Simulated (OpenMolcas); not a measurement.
**A workflow on HF (hydrogen fluoride)**

Wanted: a series of 9 runs (HF/pcseg-0, CASSCF(8,5)/pcseg-0, CASPT2(8,5)/pcseg-0, CASPT2[IPEA 0](8,5)/pcseg-0, SC-NEVPT2(8,5)/pcseg-0, PC-NEVPT2(8,5)/pcseg-0, MC-PDFT[tPBE](8,5)/pcseg-0, MRCI(8,5)/pcseg-0, and more) of HF (hydrogen fluoride). 

Program for the calculation: OpenMolcas 26.06.

## (1) The molecule

HF: 2 atoms, total charge 0, spin state singlet. SMILES: `F`. The F1–H2 distance was set to 1.610 Å, away from the relaxed value.

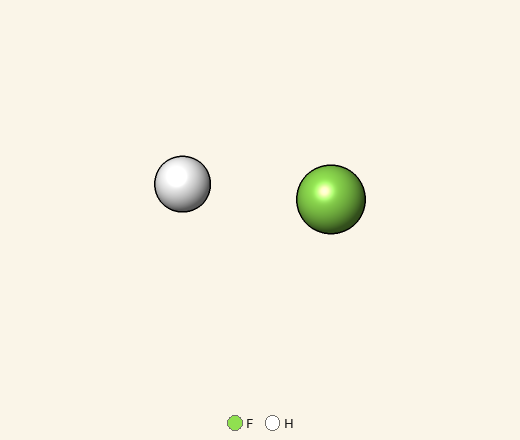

Viewed from a chosen angle; fluorine green, hydrogen white.

## (2) A single-point energy at HF/pcseg-0 (run 1)

step1.inp reads:

```
* FH Hartree-Fock

&GATEWAY
  BasLib=$CurrDir
  Coord
  2
  angstrom
  F       -0.974973       0.361490      -0.490986
  H        0.390000      -0.144600       0.196400
  Basis=pcseg-0
  Group=NoSym

&SEWARD

&SCF
  PrOrbitals=1 1
```

The basis set pcseg-0 is read from a file made from the Basis Set Exchange's data (not shown).

Launch:

```bash
$ export MOLCAS_MEM=1860
$ pymolcas step1.inp > step1.log
```

What it wrote:

```text
--- Start Module: gateway ---
[...]
--- Stop Module: gateway /rc=_RC_ALL_IS_WELL_ ---
--- Start Module: seward ---
[...]
      Basis functions           11
--- Stop Module: seward /rc=_RC_ALL_IS_WELL_ ---
--- Start Module: scf ---
[...]
       Convergence after   8 Iterations
[...]
::    Total SCF energy                                -99.5515053180
[...]
      Total spin, S                                     0.0000000000
[...]
      Total electronic charge=   10.000000
      Total            charge=   -0.000000
[...]
      Dipole Moment (debye):
      Origin of the operator (angstrom)=   -0.9062    0.3360   -0.4564
                   X=  2.4228E+00               Y= -8.9829E-01               Z=  1.2201E+00           Total=  2.8575E+00
      Quadrupole Moment (debye*angstrom):
[...]
--- Stop Module: scf /rc=_RC_ALL_IS_WELL_ ---
[...]
```

Wall time 1.5 s (1 thread of Arm Neoverse V1, shared host); peak memory 0.37 GiB.

## (3) A single-point energy at CASSCF(8,5)/pcseg-0 (run 2)

step2.input reads:

```
* FH CASSCF
&GATEWAY
BasLib=$CurrDir
Coord
2
angstrom
F       -0.974973       0.361490      -0.490986
H        0.390000      -0.144600       0.196400
Basis=pcseg-0
Group=NoSym
&SEWARD
&RASSCF
FileOrb=$CurrDir/step1.ScfOrb
Spin=1
Nactel=8 0 0
Inactive=1
Ras2=5
OrbListing=Nothing
OrbAppear=Compact
```

The basis set pcseg-0 is read from a file made from the Basis Set Exchange's data (not shown).

Launch:

```bash
$ export MOLCAS_MEM=1860
$ pymolcas step2.input > step2.log
```

What it wrote:

```text
--- Start Module: gateway ---
[...]
--- Stop Module: gateway /rc=_RC_ALL_IS_WELL_ ---
--- Start Module: seward ---
[...]
      Basis functions           11
--- Stop Module: seward /rc=_RC_ALL_IS_WELL_ ---
--- Start Module: rasscf ---
[...]
      Number of active orbitals                  5
[...]
      Spin quantum number                      0.0
[...]
      Active orbitals                            5
[...]
      Number of CSFs                            15
[...]
      Number of root(s) required                 1
[...]
      Convergence after  8 iterations
[...]
      printout of CI-coefficients larger than  0.05 for root  1
      energy=     -99.631346
      conf/sym  11111     Coeff  Weight
             1  22220  -0.93785 0.87956
             4  22202   0.34646 0.12003
      Natural orbitals and occupation numbers for root  1
      sym 1:   1.999649   1.999770   1.999770   1.759933   0.240877
      ************************************************************************************************************************
      *                                                    Final results                                                     *
[...]
::    RASSCF root number  1 Total energy:    -99.63134574
[...]
      Total electronic charge=   10.000000
      Total            charge=   -0.000000
[...]
      Dipole Moment (debye):
      Origin of the operator (angstrom)=   -0.9062    0.3360   -0.4564
                   X=  1.0366E+00               Y= -3.8434E-01               Z=  5.2202E-01           Total=  1.2226E+00
      Quadrupole Moment (debye*angstrom):
[...]
--- Stop Module: rasscf /rc=_RC_ALL_IS_WELL_ ---
[...]
```

Wall time 1.6 s (1 thread of Arm Neoverse V1, shared host); peak memory 0.37 GiB.

Runs 3 to 5 aren't shown in full; the table further down has their settings and results.

## (4) The energy at PC-NEVPT2(8,5)/pcseg-0 (run 6)

step6.input reads:

```
&GATEWAY
  BasLib=$CurrDir
  Coord
  2
  angstrom
  F       -0.974973       0.361490      -0.490986
  H        0.390000      -0.144600       0.196400
  Basis=pcseg-0
  Group=NoSym

&SEWARD

&RASSCF
  FileOrb=$CurrDir/step2.RasOrb
  Spin=1
  Nactel=8 0 0
  Inactive=1
  Ras2=5
  OrbListing=Nothing
  OrbAppear=Compact

&CASPT2
  PC-NEVPT2
  Frozen=1
```

The basis set pcseg-0 is read from a file made from the Basis Set Exchange's data (not shown).

Launch:

```bash
$ export MOLCAS_MEM=1860
$ pymolcas step6.input > step6.log
```

What it wrote:

```text
--- Start Module: gateway ---
[...]
--- Stop Module: gateway /rc=_RC_ALL_IS_WELL_ ---
[...]
      Basis functions           11
[...]
--- Start Module: rasscf ---
[...]
      Number of active orbitals                  5
[...]
      Spin quantum number                      0.0
[...]
      Active orbitals                            5
[...]
      Number of CSFs                            15
[...]
      Number of root(s) required                 1
[...]
      Convergence after  4 iterations
[...]
      printout of CI-coefficients larger than  0.05 for root  1
      energy=     -99.631346
      conf/sym  11111     Coeff  Weight
             1  22220  -0.93785 0.87956
             4  22202   0.34646 0.12003
      Natural orbitals and occupation numbers for root  1
      sym 1:   1.999649   1.999770   1.999770   1.759933   0.240877
      ************************************************************************************************************************
      *                                                    Final results                                                     *
[...]
::    RASSCF root number  1 Total energy:    -99.63134574
[...]
      Total electronic charge=   10.000000
      Total            charge=   -0.000000
[...]
      Dipole Moment (debye):
      Origin of the operator (angstrom)=   -0.9062    0.3360   -0.4564
                   X=  1.0366E+00               Y= -3.8434E-01               Z=  5.2202E-01           Total=  1.2226E+00
      Quadrupole Moment (debye*angstrom):
[...]
--- Stop Module: rasscf /rc=_RC_ALL_IS_WELL_ ---
--- Start Module: caspt2 ---
[...]
 ###    WARNING: User changed nr of frozen orbitals.                         ###
 ###############################################################################
[...]
      E2 (Variational):          -0.0855762195
[...]
      E2 (Variational):          -0.0847322322
      Total energy:             -99.7160779753
[...]
      Reference weight:           0.98531
[...]
::    PC-NEVPT2 Root  1     Total energy:    -99.71692196
[...]
--- Stop Module: caspt2 /rc=_RC_ALL_IS_WELL_ ---
[...]
```

Run time: 1.6 s. Hardware: 1 thread of Arm Neoverse V1, shared host; peak memory 0.37 GiB.

Runs 7 to 8 aren't shown in full; the table further down has their settings and results.

## (5) A single-point energy at MRACPF(8,5)/pcseg-0 (run 9)

step9.inp reads:

```
&GATEWAY
BASLIB=$CurrDir
COORD
2
angstrom
F       -0.974973       0.361490      -0.490986
H        0.390000      -0.144600       0.196400
BASIS=pcseg-0
GROUP=NoSym
&SEWARD
&RASSCF
FILEORB=$CurrDir/step2.RasOrb
SPIN=1
NACTEL=8 0 0
INACTIVE=1
RAS2=5
ORBLISTING=Nothing
ORBAPPEAR=Compact
&MOTRA
LUMORB
FROZEN=1
&GUGA
ELECTRONS=8
SPIN=1
INACTIVE=0
ACTIVE=5
CIALL=1
&MRCI
ACPF
```

The basis set pcseg-0 is read from a file made from the Basis Set Exchange's data (not shown).

Launch:

```bash
$ export MOLCAS_MEM=1860
$ pymolcas step9.inp > step9.log
```

What it wrote:

```text
--- Start Module: gateway ---
[...]
--- Stop Module: gateway /rc=_RC_ALL_IS_WELL_ ---
[...]
      Basis functions           11
[...]
      Number of active orbitals                  5
[...]
      Spin quantum number                      0.0
[...]
      Active orbitals                            5
[...]
      Number of CSFs                            15
[...]
      Number of root(s) required                 1
[...]
      Convergence after  4 iterations
[...]
      printout of CI-coefficients larger than  0.05 for root  1
      energy=     -99.631346
      conf/sym  11111     Coeff  Weight
             1  22220  -0.93785 0.87956
             4  22202   0.34646 0.12003
      Natural orbitals and occupation numbers for root  1
      sym 1:   1.999649   1.999770   1.999770   1.759933   0.240877
      ************************************************************************************************************************
      *                                                    Final results                                                     *
[...]
::    RASSCF root number  1 Total energy:    -99.63134574
[...]
      Dipole Moment (debye):
      Origin of the operator (angstrom)=   -0.9062    0.3360   -0.4564
                   X=  1.0366E+00               Y= -3.8434E-01               Z=  5.2202E-01           Total=  1.2226E+00
      Quadrupole Moment (debye*angstrom):
[...]
      *** WARNING: Default frozen orbitals is overwritten by user input.
      *** Default values:   1
[...]
--- Start Module: guga ---
[...]
--- Stop Module: guga /rc=_RC_ALL_IS_WELL_ ---
--- Start Module: mrci ---
[...]
       USE THE DEFAULT ACPF G-VALUE GFAC=  0.25000000000000000
[...]
    MR ACPF CALCULATION.
[...]
            REFERENCE CI ENERGY:   -99.63134574
[...]
        ACPF CORRELATION ENERGY:    -0.09865342
                    ACPF ENERGY:   -99.72999917
[...]
      Total electronic charge=   10.000000
      Total            charge=   -0.000000
[...]
  ACPF State   1     Total energy:    -99.72999917
[...]
--- Stop Module: mrci /rc=_RC_ALL_IS_WELL_ ---
[...]
```

It took 1.7 s on 1 thread of Arm Neoverse V1, shared host; peak memory 0.37 GiB.

## (6) All runs side by side

```
run                        level   active rule  inactive  energy (Eh)  dipole moment (D) of the reference  wall time
  1                   HF/pcseg-0             –         –   -99.551505                                2.86      1.5 s
  2          CASSCF(8,5)/pcseg-0  full valence         1   -99.631346                                1.22      1.6 s
  3          CASPT2(8,5)/pcseg-0  full valence         1   -99.726880                                1.22      1.6 s
  4  CASPT2[IPEA 0](8,5)/pcseg-0  full valence         1   -99.727561                                1.22      1.6 s
  5       SC-NEVPT2(8,5)/pcseg-0  full valence         1   -99.716078                                1.22      1.6 s
  6       PC-NEVPT2(8,5)/pcseg-0  full valence         1   -99.716922                                1.22      1.6 s
  7   MC-PDFT[tPBE](8,5)/pcseg-0  full valence         1   -99.914564                                1.22      1.8 s
  8            MRCI(8,5)/pcseg-0  full valence         1   -99.728567                                1.22      1.8 s
  9          MRACPF(8,5)/pcseg-0  full valence         1   -99.729999                                1.22      1.7 s
```

## (7) What came out

| quantity | value |
| --- | --- |
| run 9, MRACPF(8,5)/pcseg-0: total energy | -99.73000 Eh |
| run 9, MRACPF(8,5)/pcseg-0: dipole moment (CASSCF density) | 1.22 D |

Below the HF energy at the same shape and in the same basis (pcseg-0): CASSCF(8,5) -79.8 mEh; CASPT2(8,5) -175.4 mEh; CASPT2[IPEA 0](8,5) -176.1 mEh; SC-NEVPT2(8,5) -164.6 mEh; PC-NEVPT2(8,5) -165.4 mEh; MRCI(8,5) -177.1 mEh. Active-space methods hold only the correlation inside their space unless a perturbation or CI step follows. In run 1 a closed-shell determinant meets a far-stretched bond, which it describes badly. All runs together took 15 s, the longest 1.8 s.
